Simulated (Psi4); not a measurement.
# CPO− (SMILES [O-]C#P), step by step, part 2 of 2

Psi4 1.11.

## Step 4: The energy at CCSD(T)/cc-pVDZ (run 3)

cop.sdf reads:

```

     RDKit          3D

  3  2  0  0  0  0  0  0  0  0999 V2000
   -1.2757   -0.1560    1.2053 O   0  0  0  0  0  0  0  0  0  0  0  0
   -0.5443   -0.2315    0.2636 C   0  0  0  0  0  0  0  0  0  0  0  0
    0.4469   -0.3338   -1.0125 P   0  0  0  0  0  0  0  0  0  0  0  0
  2  1  1  0
  3  2  3  0
M  CHG  1   1  -1
M  END
$$$$
```

run.py reads:

```python
import psi4
from rdkit import Chem

psi4.set_memory(1600000000)
psi4.set_num_threads(1)
psi4.set_output_file('output.dat', False)

rd = Chem.SDMolSupplier('cop.sdf', removeHs=False, sanitize=False)[0]
xyz = rd.GetConformer().GetPositions()
atoms = '\n'.join(f'{a.GetSymbol()} {x:.4f} {y:.4f} {z:.4f}' for a, (x, y, z) in zip(rd.GetAtoms(), xyz))
molecule = psi4.geometry('-1 1\n' + atoms + '')

options = {'scf_type': 'pk', 'freeze_core': True}
psi4.set_options(options)

e = psi4.energy("ccsd(t)/cc-pVDZ", molecule=molecule)
print('E =', round(e, 9))
```

Run with:

```bash
$ python run.py
```

output.dat (excerpt; [...] marks lines left out):

```text
[...]
  Running in c1 symmetry.
[...]
  Nuclear repulsion =   73.243279493521072
[...]
  Multiplicity = 1
[...]
  Nalpha       = 15
  Nbeta        = 15
[...]
    Number of basis functions: 46
[...]
   @RHF iter   1:  -453.40543750534732   -8.45234e-01   8.04082e-03 DIIS/ADIIS
[...]
   @RHF iter  11:  -453.47638989729325   -5.34328e-12   6.17465e-09 DIIS
[...]
    Orbital Energies [Eh]
    ---------------------
    Doubly Occupied:
       1A    -79.666000     2A    -20.366196     3A    -11.135895
       4A     -7.210440     5A     -5.105695     6A     -5.102334
       7A     -5.102334     8A     -1.202500     9A     -0.682023
      10A     -0.484013    11A     -0.367740    12A     -0.367740
      13A     -0.257548    14A     -0.077478    15A     -0.077478
[...]
  @RHF Final Energy:  -453.47638989729325
   => Energetics <=
    Nuclear Repulsion Energy =             73.2432794935210723
    One-Electron Energy =                -779.0285112028177537
    Two-Electron Energy =                 252.3088418120034362
    Total Energy =                       -453.4763898972932452
[...]
 Multipole Moments:
 ------------------------------------------------------------------------------------
     Multipole            Electronic (a.u.)      Nuclear  (a.u.)        Total (a.u.)
 ------------------------------------------------------------------------------------
 L = 1.  Multiply by 2.5417464519 to convert [e a0] to [Debye]
 Dipole X            :          0.0000096           -0.0000265           -0.0000169
 Dipole Y            :          0.0000029           -0.0000080           -0.0000051
 Dipole Z            :         -0.7378209            1.0136413            0.2758204
 Magnitude           :                                                    0.2758204
[...]
      * MP2 total energy                      = -453.907139593312252
[...]
      * CCSD total energy                     = -453.910882494135706
[...]
      * CCSD(T) total energy                  = -453.932216608497583
```

On the terminal:

```text
E = -453.932216608
```

It took 20 s on 1 thread of Intel Xeon Platinum 8488C (Sapphire Rapids), shared host; peak memory 0.31 GiB.

## Step 5: The vertical excitations at TD-PBE0/cc-pVTZ (density fitting, save jk yes) (run 4)

run.py reads:

```python
import psi4

psi4.set_memory(1600000000)
psi4.set_num_threads(1)
psi4.set_output_file('run.log', False)

m = psi4.geometry("""
-1 1
O     -2.41063669    -0.29488420     2.27773792
C     -1.02853636    -0.43752829     0.49818472
P      0.84447514    -0.63083026    -1.91331936
units bohr
""")

psi4.set_options({
    'basis': 'cc-pVTZ',
    'save_jk': True,
})

from psi4.driver.procrouting.response.scf_response import tdscf_excitations
e, wfn = psi4.energy('pbe0', return_wfn=True)
states = tdscf_excitations(wfn, states=6, tda=False)
for k, s in enumerate(states, 1):
    print(f"root {k}: {s['EXCITATION ENERGY'] * 27.211386:.4f} eV  f = {s['OSCILLATOR STRENGTH (LEN)']:.4f}  {s['SYMMETRY']}")
print(f'total energy {e:.8f} hartree = {e * 27.211386:.5f} eV')
```

Run with:

```bash
$ python run.py
```

run.log:

```text
Remigio,

    h
    h
    h

    -----------------------------------------------------------------------

    Memory:     1.5 GiB
    Threads:    1
                ecpint, einsums, f̶o̶r̶t̶e̶, gauxc, gcp, g̶d̶m̶a̶, geometric, g̶p̶u̶_̶d̶f̶c̶c̶,
                i̶n̶t̶e̶g̶r̶a̶t̶o̶r̶x̶x̶, i̶p̶i̶, libefp, m̶d̶i̶, m̶p̶2̶d̶, m̶r̶c̶c̶, ooo,
                o̶p̶e̶n̶f̶e̶r̶m̶i̶o̶n̶p̶s̶i̶4̶, pcmsolver, p̶s̶i̶4̶f̶o̶c̶k̶c̶i̶, p̶s̶i̶x̶a̶s̶,
                p̶y̶e̶i̶n̶s̶u̶m̶s̶, r̶e̶s̶p̶, s̶i̶m̶i̶n̶t̶, s̶n̶s̶m̶p̶2̶,
                v̶2̶r̶d̶m̶_̶c̶a̶s̶s̶c̶f̶

   => Loading Basis Set <=

    Name: CC-PVTZ
    Role: ORBITAL
    Keyword: BASIS

         ---------------------------------------------------------
                                   SCF
                              RKS Reference
                        1 Threads,   1525 MiB Core
         ---------------------------------------------------------

  ==> Geometry <==

    Molecular point group: c1
    Full point group: C1v

    Geometry (in Bohr), charge = -1, multiplicity = 1:

       Center              X                  Y                   Z               Mass
    ------------   -----------------  -----------------  -----------------  -----------------
         O           -0.000042458699    -0.000004273480     3.252392364660    15.994914619570
         C           -0.000042458699    -0.000004273480     0.994659375525    12.000000000000
         P            0.000038375308     0.000003862485    -2.064897725102    30.973761998420

  Running in c1 symmetry.

  Rotational constants: A = 5557466513.26383  B =      0.19225  C =      0.19225 [cm^-1]
  Rotational constants: A = 166608654626405.37500  B =   5763.49218  C =   5763.49218 [MHz]
  Nuclear repulsion =   73.244173233769743

  Charge       = -1
  Multiplicity = 1
  Electrons    = 30
  Nalpha       = 15
  Nbeta        = 15

  ==> Algorithm <==

  SCF Algorithm Type is DF.
  DIIS enabled.
  MOM disabled.
  Fractional occupation disabled.
  Guess Type is SAD.
  Energy threshold   = 1.00e-06
  Density threshold  = 1.00e-06
  Integral threshold = 1.00e-12

  ==> Primary Basis <==

  Basis Set: CC-PVTZ
    Blend: CC-PVTZ
    Number of shells: 32
    Number of basis functions: 94
    Number of Cartesian functions: 109
    Spherical Harmonics?: true
    Max angular momentum: 3

  ==> DFT Potential <==

   => LibXC <=

    Version 7.1.2

   => Composite Functional: PBE0 <=

    PBE0 Hyb-GGA Exchange-Correlation Functional

    Deriv               =              1
    GGA                 =           TRUE
    Meta                =          FALSE

    Exchange Hybrid     =           TRUE
    MP2 Hybrid          =          FALSE

   => Exchange Functionals <=

    0.7500   Perdew, Burke & Ernzerhof

   => Exact (HF) Exchange <=

    0.2500               HF

   => Correlation Functionals <=

    1.0000   Perdew, Burke & Ernzerhof

   => LibXC Density Thresholds  <==

    XC_HYB_GGA_XC_PBEH:  1.00E-15

   => Molecular Quadrature <=

    Radial Scheme          =       TREUTLER
    Pruning Scheme         =           NONE
    Nuclear Scheme         =       TREUTLER

    Blocking Scheme        =         OCTREE
    BS radius alpha        =              1
    Pruning alpha          =              1
    Radial Points          =             75
    Spherical Points       =            302
    Total Points           =          64324
    Total Blocks           =            553
    Max Points             =            251
    Max Functions          =             94
    Weights Tolerance      =       1.00E-15

   => Loading Basis Set <=

    Name: (CC-PVTZ AUX)
    Role: JKFIT
    Keyword: DF_BASIS_SCF

  ==> Integral Setup <==

  DFHelper Memory: AOs need 0.021 GiB; user supplied 0.960 GiB.
  SCF_SUBTYPE=INCORE selected. In-core MEM_DF algorithm will be used.
  Using in-core AOs.

  ==> MemDFJK: Density-Fitted J/K Matrices <==

    J tasked:                   Yes
    K tasked:                   Yes
    wK tasked:                   No
    Memory [MiB]:               982
    Algorithm:                 Core
    Schwarz Cutoff:           1E-12
    Mask sparsity (%):       0.0000
    Fitting Condition:        1E-10

   => Auxiliary Basis Set <=

  Basis Set: (CC-PVTZ AUX)
    Blend: CC-PVTZ-JKFIT
    Number of shells: 87
    Number of basis functions: 279
    Number of Cartesian functions: 337
    Spherical Harmonics?: true
    Max angular momentum: 4

  Cached 100.0% of DFT collocation blocks in 0.158 [GiB].

  Minimum eigenvalue in the overlap matrix is 1.1529758760E-03.
  Reciprocal condition number of the overlap matrix is 2.5489453408E-04.
    Using symmetric orthogonalization.

  ==> Pre-Iterations <==

  SCF Guess: Superposition of Atomic Densities via on-the-fly atomic UHF (no occupation information).

   -------------------------
    Irrep   Nso     Nmo
   -------------------------
     A         94      94
   -------------------------
    Total      94      94
   -------------------------

  ==> Iterations <==

                           Total Energy        Delta E     RMS |[F,P]|

   @DF-RKS iter SAD:  -453.92418177239040   -4.53924e+02   0.00000e+00
   @DF-RKS iter   1:  -454.22874344537092   -3.04562e-01   8.07831e-03 ADIIS/DIIS
   @DF-RKS iter   2:  -453.54097304436175    6.87770e-01   1.41579e-02 ADIIS/DIIS
   @DF-RKS iter   3:  -454.48205456739379   -9.41082e-01   2.73484e-03 ADIIS/DIIS
   @DF-RKS iter   4:  -454.50797616430106   -2.59216e-02   1.38162e-03 ADIIS/DIIS
   @DF-RKS iter   5:  -454.51151258076402   -3.53642e-03   7.52909e-04 ADIIS/DIIS
   @DF-RKS iter   6:  -454.51469840839724   -3.18583e-03   8.40099e-05 DIIS
   @DF-RKS iter   7:  -454.51473726327333   -3.88549e-05   2.06153e-05 DIIS
   @DF-RKS iter   8:  -454.51473904559055   -1.78232e-06   3.35449e-06 DIIS
   @DF-RKS iter   9:  -454.51473910711155   -6.15210e-08   2.43692e-07 DIIS
  Energy and wave function converged.

  ==> Post-Iterations <==

   Electrons on quadrature grid:
      Ntotal   =   30.0000001041 ; deviation = 1.041e-07

    Orbital Energies [Eh]
    ---------------------

    Doubly Occupied:

       1A    -76.965648     2A    -19.016568     3A    -10.096883
       4A     -6.347373     5A     -4.483800     6A     -4.481078
       7A     -4.481078     8A     -0.884084     9A     -0.465166
      10A     -0.298823    11A     -0.217000    12A     -0.217000
      13A     -0.145093    14A     -0.006598    15A     -0.006598

    Virtual:

      16A      0.226400    17A      0.226400    18A      0.289329
      19A      0.321778    20A      0.488387    21A      0.495283
      22A      0.495283    23A      0.529835    24A      0.529836
      25A      0.555364    26A      0.555364    27A      0.581424
      28A      0.670561    29A      0.670561    30A      0.692622
      31A      0.760825    32A      0.855493    33A      0.890898
      34A      0.890898    35A      0.909692    36A      0.909692
      37A      1.162028    38A      1.283501    39A      1.283501
      40A      1.387991    41A      1.535049    42A      1.535050
      43A      1.606086    44A      1.606086    45A      1.608215
      46A      1.608215    47A      1.615392    48A      1.615392
      49A      1.647565    50A      1.876213    51A      1.876213
      52A      1.934709    53A      1.934709    54A      1.947777
      55A      2.147086    56A      2.147086    57A      2.163277
      58A      2.336626    59A      2.338416    60A      2.338416
      61A      2.581903    62A      2.581903    63A      2.663522
      64A      2.741686    65A      2.891790    66A      2.891790
      67A      3.178335    68A      3.178337    69A      3.197460
      70A      3.197462    71A      3.291668    72A      3.291668
      73A      3.551869    74A      3.776087    75A      3.776087
      76A      3.797860    77A      4.373382    78A      4.373382
      79A      4.745507    80A      5.191828    81A      5.363666
      82A      5.363666    83A      5.702381    84A      5.702383
      85A      6.525501    86A      6.525519    87A      6.585792
      88A      6.585792    89A      6.611534    90A      7.044430
      91A      7.044430    92A      7.188262    93A      7.886714
      94A     13.168098

    Final Occupation by Irrep:
              A
    DOCC [    15 ]
    NA   [    15 ]
    NB   [    15 ]

  @DF-RKS Final Energy:  -454.51473910711155

   => Energetics <=

    Nuclear Repulsion Energy =             73.2441732337697431
    One-Electron Energy =                -779.3248176442403974
    Two-Electron Energy =                 279.6872747484755450
    DFT Exchange-Correlation Energy =     -28.1213694451164606
    Empirical Dispersion Energy =           0.0000000000000000
    VV10 Nonlocal Energy =                  0.0000000000000000
    Total Energy =                       -454.5147391071115521

Computation Completed

Properties will be evaluated at   0.000000,   0.000000,   0.000000 [a0]

Properties computed using the SCF density matrix

 Multipole Moments:

 ------------------------------------------------------------------------------------
     Multipole            Electronic (a.u.)      Nuclear  (a.u.)        Total (a.u.)
 ------------------------------------------------------------------------------------

 L = 1.  Multiply by 2.5417464519 to convert [e a0] to [Debye]
 Dipole X            :          0.0000135           -0.0000188           -0.0000053
 Dipole Y            :          0.0000014           -0.0000019           -0.0000005
 Dipole Z            :         -0.6926682            1.0136293            0.3209611
 Magnitude           :                                                    0.3209611

 ------------------------------------------------------------------------------------

	total time  =          6 seconds =       0.10 minutes

******************************************************************************************
**********                               WARNING                                **********
**********       The names of excited state variables changed between 1.5       **********
**********     and 1.6. For a quick solution, remove the symmetry specifier     **********
**********   from the variable name. For full details, see 'Notes on Psivars'   **********
**********                        in the documentation.                         **********
******************************************************************************************

         ---------------------------------------------------------
                         TDSCF excitation energies
         ---------------------------------------------------------

  ==> Options <==

     Residual threshold  : 1.0000e-04
     Initial guess       : denominators
     Reference           : RHF
     Solver type         : RPA (Hamiltonian)

  ==> Requested Excitations <==

      6 singlet states with A symmetry

  ==> Seeking the lowest 6 singlet states with A symmetry

                        Generalized Hamiltonian Solver

  ==> Options <==

    Max number of iterations        = 60
    Eigenvector tolerance           = 1.0000e-04
    Max number of expansion vectors = 1200

  => Iterations <=
                              Max[D[value]]     Max[|R|]   # vectors
  HamiltonianSolver iter   1:   2.72660e-01  1.03207e-01     24
  HamiltonianSolver iter   2:   3.45339e-03  3.06313e-02     36
  HamiltonianSolver iter   3:   9.21828e-05  7.63283e-03     48
  HamiltonianSolver iter   4:   3.88645e-06  1.73284e-03     60
  HamiltonianSolver iter   5:   2.43569e-07  3.93758e-04     70
  HamiltonianSolver iter   6:   9.66852e-09  7.27334e-05     76      Converged

******************************************************************************************
**********                               WARNING                                **********
**********  Length-gauge rotatory strengths are **NOT** gauge-origin invariant  **********
******************************************************************************************

                                    Excitation Energy         Total Energy        Oscillator Strength             Rotatory Strength
     #   Sym: GS->ES (Trans)        au              eV              au          au (length)    au (velocity)    au (length)    au (velocity)
    ---- -------------------- --------------- --------------- --------------- --------------- --------------- --------------- ---------------
     1        A->A (1 A)       0.15955         4.34167        -454.35519       0.0000          0.0000         -0.0000         -0.0000
     2        A->A (1 A)       0.16901         4.59907        -454.34573       0.0000          0.0000          0.0000         -0.0000
     3        A->A (1 A)       0.16901         4.59908        -454.34573       0.0000          0.0000         -0.0000          0.0000
     4        A->A (1 A)       0.24380         6.63401        -454.27094       0.0113          0.0110          0.0000         -0.0000
     5        A->A (1 A)       0.24380         6.63401        -454.27094       0.0113          0.0110         -0.0000          0.0000
     6        A->A (1 A)       0.27084         7.36983        -454.24390       0.0255          0.0068         -0.0000         -0.0000

Contributing excitations and de-excitations
Only contributions with abs(coeff) > 1.00e-01 will be printed:

Excited State    1 (1 A):   0.15955 au   285.57 nm f = 0.0000
  Sums of squares: Xssq =  1.002530e+00; Yssq =  2.529998e-03; Xssq - Yssq =  1.000000e+00
     14a  ->  16a     0.707543 (50.062%)
     15a  ->  17a    -0.707543 (50.062%)

Excited State    2 (1 A):   0.16901 au   269.59 nm f = 0.0000
  Sums of squares: Xssq =  1.000501e+00; Yssq =  5.014061e-04; Xssq - Yssq =  1.000000e+00
     14a  ->  17a     0.706975 (49.981%)
     15a  ->  16a    -0.706975 (49.981%)

Excited State    3 (1 A):   0.16901 au   269.59 nm f = 0.0000
  Sums of squares: Xssq =  1.000501e+00; Yssq =  5.014023e-04; Xssq - Yssq =  1.000000e+00
     14a  ->  16a    -0.706975 (49.981%)
     15a  ->  17a    -0.706975 (49.981%)

Excited State    4 (1 A):   0.24380 au   186.89 nm f = 0.0113
  Sums of squares: Xssq =  1.001520e+00; Yssq =  1.520157e-03; Xssq - Yssq =  1.000000e+00
     15a  ->  18a     0.991389 (98.285%)

Excited State    5 (1 A):   0.24380 au   186.89 nm f = 0.0113
  Sums of squares: Xssq =  1.001520e+00; Yssq =  1.520154e-03; Xssq - Yssq =  1.000000e+00
     14a  ->  18a     0.991390 (98.285%)

Excited State    6 (1 A):   0.27084 au   168.23 nm f = 0.0255
  Sums of squares: Xssq =  1.000349e+00; Yssq =  3.494911e-04; Xssq - Yssq =  1.000000e+00
     15a  ->  19a    -0.996538 (99.309%)

******************************************************************************************
**********                               WARNING                                **********
**********       The names of excited state variables changed between 1.5       **********
**********     and 1.6. For a quick solution, remove the symmetry specifier     **********
**********   from the variable name. For full details, see 'Notes on Psivars'   **********
**********                        in the documentation.                         **********
******************************************************************************************
```

On the terminal:

```text
root 1: 4.3417 eV  f = 0.0000  A
root 2: 4.5991 eV  f = 0.0000  A
root 3: 4.5991 eV  f = 0.0000  A
root 4: 6.6340 eV  f = 0.0113  A
root 5: 6.6340 eV  f = 0.0113  A
root 6: 7.3698 eV  f = 0.0255  A
total energy -454.51473911 hartree = -12367.97601 eV
```

It took 33 s on 1 thread of Intel Xeon Platinum 8488C (Sapphire Rapids), shared host; peak memory 0.48 GiB.

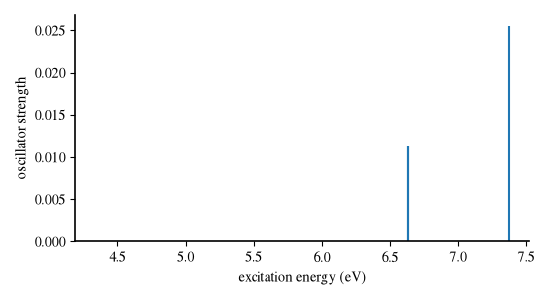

Vertical excitations as sticks.

The roots found:

```csv
excited state,energy (eV),strength,label
1,4.342,0.0000,A 1
2,4.599,0.0000,A 1
3,4.599,0.0000,A 1
4,6.634,0.0114,A 1
5,6.634,0.0114,A 1
6,7.370,0.0255,A 1
```

## Step 6: Results

This closing draws on all 2 parts.

```
                                                                         quantity             value
                                  run 1, PBE0-D4/cc-pVTZ: total energy at the end     -454.51661 Eh
                                              run 1, PBE0-D4/cc-pVTZ: HOMO energy          -0.18 eV
                                              run 1, PBE0-D4/cc-pVTZ: LUMO energy           6.16 eV
    run 1, PBE0-D4/cc-pVTZ: HOMO–LUMO gap (to an unbound level, set by the basis)           6.34 eV
                                        run 1, PBE0-D4/cc-pVTZ: dispersion energy      -4.92 kJ/mol
                               run 2, PBE0-D4/cc-pVTZ: lowest harmonic wavenumber          523 cm⁻¹
                              run 2, PBE0-D4/cc-pVTZ: highest harmonic wavenumber         1904 cm⁻¹
                                        run 2, PBE0-D4/cc-pVTZ: zero-point energy       22.6 kJ/mol
run 2, PBE0-D4/cc-pVTZ: ideal-gas entropy at 298.15 K (symmetry number 1 as used)  55.4 cal/(mol K)
                                             run 3, CCSD(T)/cc-pVDZ: total energy     -453.93222 Eh
                      run 3, CCSD(T)/cc-pVDZ: HOMO energy (Hartree–Fock orbitals)          -2.11 eV
                      run 3, CCSD(T)/cc-pVDZ: LUMO energy (Hartree–Fock orbitals)          10.33 eV
    run 3, CCSD(T)/cc-pVDZ: HOMO–LUMO gap (to an unbound level, set by the basis)          12.44 eV
              run 3, CCSD(T)/cc-pVDZ: correlation energy (7 core orbitals frozen)        -455.8 mEh
                                           run 3, CCSD(T)/cc-pVDZ: (T) correction        -21.33 mEh
                                            run 3, CCSD(T)/cc-pVDZ: T1 diagnostic             0.021
                        run 4, TD-PBE0/cc-pVTZ: ground-state or mean-field energy     -454.51474 Eh
                    run 4, TD-PBE0/cc-pVTZ: HOMO energy (PBE0 Kohn–Sham orbitals)          -0.18 eV
                    run 4, TD-PBE0/cc-pVTZ: LUMO energy (PBE0 Kohn–Sham orbitals)           6.16 eV
    run 4, TD-PBE0/cc-pVTZ: HOMO–LUMO gap (to an unbound level, set by the basis)           6.34 eV
                                 run 4, TD-PBE0/cc-pVTZ: lowest excitation energy           4.34 eV
```

In words: The optimisation (run 1, PBE0-D4/cc-pVTZ) took 4 steps and changed the energy by -0.036 eV. All 4 modes (run 2, PBE0-D4/cc-pVTZ) are real, so the shape is a minimum at this level. The T1 diagnostic (run 3, CCSD(T)/cc-pVDZ) of 0.021 is above the customary mark for such species, so a single reference may not serve. The triples (run 3, CCSD(T)/cc-pVDZ) make up 4.7 % of the correlation energy. The brightest of the 6 transitions from the ground state lies at 7.37 eV (168 nm, f = 0.026); the lowest, at 4.34 eV, has f = 0.000. For an anion, states without diffuse functions may be basis-held continuum.
